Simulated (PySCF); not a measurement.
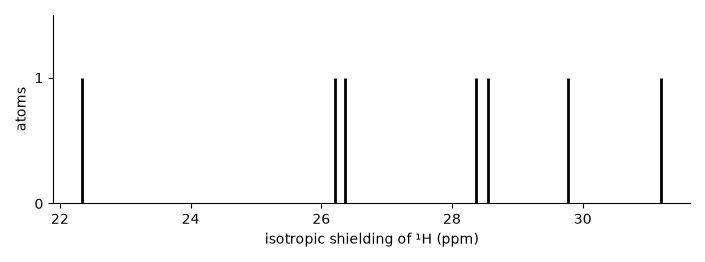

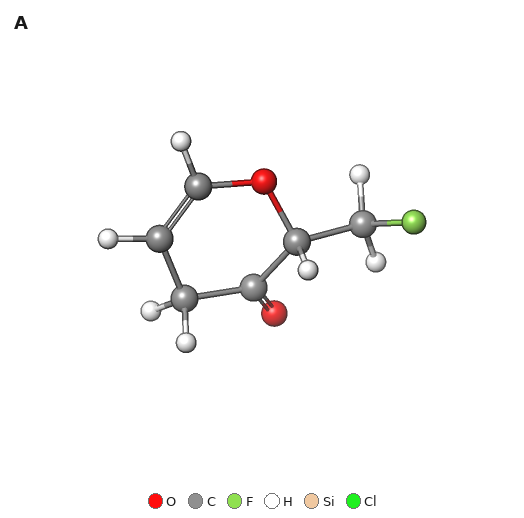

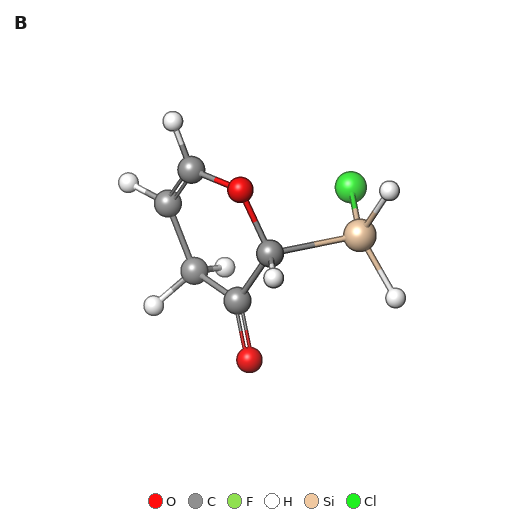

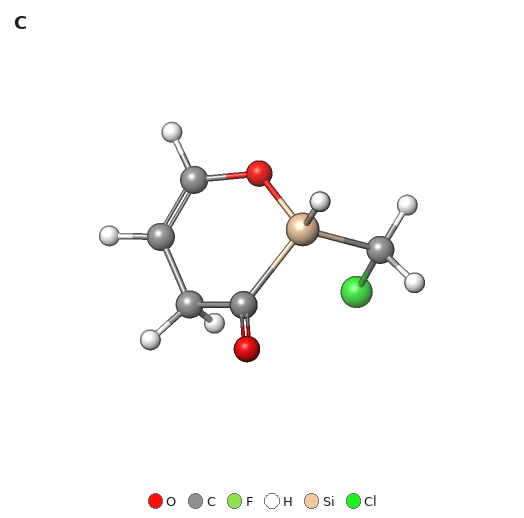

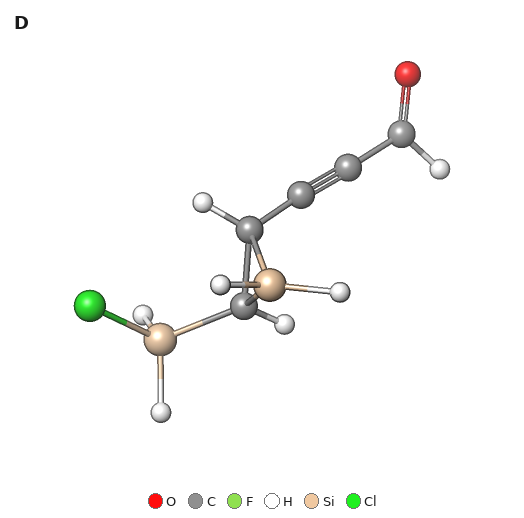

The sticks are computed shieldings of one of the molecules, for one fixed geometry (GFN2-xTB) with near-equal lines merged to their mean. Low shielding means a high chemical shift. Method: GIAO PBE0/pcSseg-1 NMR shielding, non-relativistic, gas phase (PySCF 2.14.0).

Match the spectrum to a structure.

D, `O=CC#C[C@@H]1[SiH2][C@H]1[SiH2]Cl`. Its 7 H atoms give lines at 22.34, 26.20, 26.36, 28.37, 28.55, 29.78, 31.20 ppm.

The geometry is semi-empirical. Around Si such bond lengths and angles can be off by a tenth of an ångström or more and by several degrees, and values that hang on the shape move with them.

Timing: 4 timed runs behind this (PBE0/pcSseg-1 NMR shielding; inputs of 16 atoms) took 54 to 82 s of wall time each, on one thread of Arm Neoverse N1. The hosts were shared with other jobs, which can slow a run.
